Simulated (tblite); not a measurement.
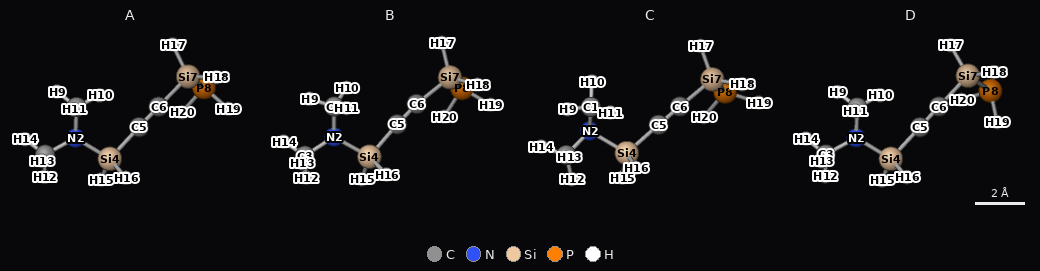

4 geometries from one relaxation of C$_{4}$H$_{12}$NPSi$_{2}$, in shuffled order. A ball-and-stick model, seen at a tilt.

All numbers below come from GFN2-xTB geometry optimisation, gas phase in tblite. 

> Order the frames from highest to lowest energy.

C, B, A, D. They are steps 0, 42, 102, 170, at +131.1 kJ/mol, +11.6 kJ/mol, +2.00 kJ/mol relative to the last. Over 170 geometry steps the energy falls by 131.1 kJ/mol. The largest moves after the best rigid fit, 1.31 Å, are those of H10 and H19. By element the largest moves are H 1.31 Å, N 0.51 Å, Si 0.30 Å, C 0.27 Å, P 0.24 Å. Near-neighbour distances that change, for instance: P8–H19 1.455 → 1.383 Å, N2–Si4 1.791 → 1.720 Å, P8–H20 1.445 → 1.382 Å, Si7–P8 2.196 → 2.247 Å. Bond angles that change, for instance: H19–P8–H20 110.8° → 92.3°, C3–N2–Si4 104.4° → 121.0°, Si7–P8–H20 109.6° → 95.3°. Among other motions, groups turn about Si7–P8 by about 55°.

The GFN2-xTB geometry optimisation behind this (20 atoms in its input) needed 1.7 s on one thread of Arm Neoverse V1, with a peak memory of 0.18 GiB. The host was shared with other jobs, which can slow a run.
